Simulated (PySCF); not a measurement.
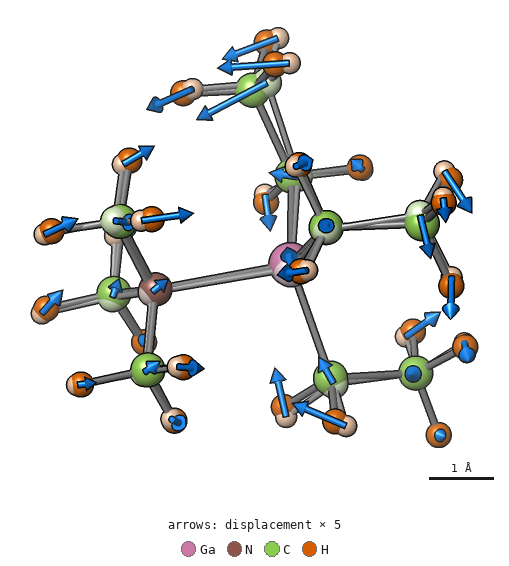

This is a relaxation of C9H24GaN. The starting structure is drawn faded, the final one solid; blue arrows show the displacements, 5 times their true length. The two geometries are superimposed by the best rigid fit.

The picture is a ball-and-stick view, seen face on.

The start comes from GFN2-xTB. Its atoms were then displaced at random by about 0.03 Å.

The calculation used PBE0-D3(BJ)/def2-SVP geometry optimisation, gas phase (PySCF). 

Q: Describe the change and its energy.

A: The energy falls by 1.771 eV in 11 geometry steps. A C atom moves most after the best rigid fit: 0.26 Å. Largest moves by element: C 0.26 Å, H 0.23 Å, Ga 0.11 Å, N 0.07 Å. Among the contacts that change: C–H 0.972 → 1.097 Å, C–Ga 2.112 → 2.006 Å, C–H 0.994 → 1.097 Å, C–N 1.553 → 1.462 Å. Among the angles between lasting bonds that change: H–C–H 115.3° → 106.8°, H–C–H 116.8° → 108.3°, C–C–H 104.3° → 112.2°. The run took 7.3 min on 2 threads of Intel(R) Xeon(R) Platinum 8488C, on a shared host.
